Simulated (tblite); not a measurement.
SnF$_{3}$ (charge −1): frequency calculation

System: SnF$_{3}$, charge −1, SMILES [F][Sn-]([F])[F].
Method: GFN2-xTB harmonic vibrations, gas phase (tblite 0.8.0).

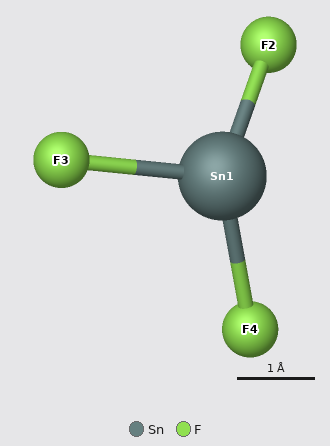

*The structure as given in the input (ball-and-stick view, seen at a tilt; atoms are numbered from 1 in the order of the input). Sticks mark near contacts.*

Input file:
```
{"job": {"kind": "ir", "xc": "GFN2-xTB", "basis": "xTB"}, "charge": -1, "multiplicity": 1}
Sn     0.004101     0.003054     0.460669
F      2.171082    -0.040487    -0.163972
F     -1.042468     1.899813    -0.171395
F     -1.112247    -1.852835    -0.171001
```

The first line tells a small driver script what to run in tblite; the rest is the geometry in Å.

Run on 1 CPU thread, shared host.

Run as:
```bash
OMP_NUM_THREADS=1 python <driver script> task.json out
```

Output:
```
mode    cm-1     km/mol
  1      65.5     56.33
  2     100.5     12.21
  3     100.6     12.16
  4     298.0    171.28
  5     298.2    171.06
  6     340.9     37.55
ZPE 7.200  H(298)-E 26.269  G(298)-E -73.729 kJ/mol  S 335.40 J/(mol K)
```

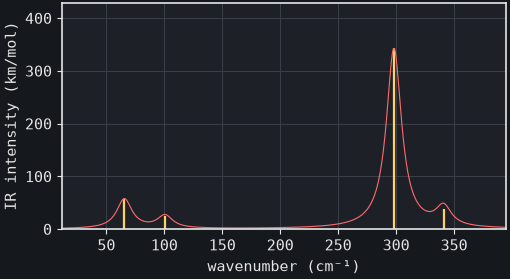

*Harmonic infrared spectrum, unscaled: sticks (degenerate modes added up, dark ones marked on the axis) with a Lorentzian envelope of 16 cm⁻¹ full width, scaled to the tallest stick.*

6 modes from 66 to 341 cm⁻¹, none imaginary. The strongest line is at 298 cm⁻¹ (342 km/mol). All modes, in cm⁻¹ (km/mol): 66 (56), 100 (12.2), 101 (12.2), 298 (171), 298 (171), 341 (38).

Key numbers:

| quantity | value |
| --- | --- |
| outcome | converged |
| total energy | −455.5611 eV |
| zero-point energy | 1.7210 kcal/mol |
| peak memory | 0.18 GiB |

Time and hardware: the GFN2-xTB harmonic vibrations run behind this (4 atoms in its input) took 0.07 s (wall time) on one thread of Arm Neoverse V1. The machine was shared with other jobs, which can slow a run.
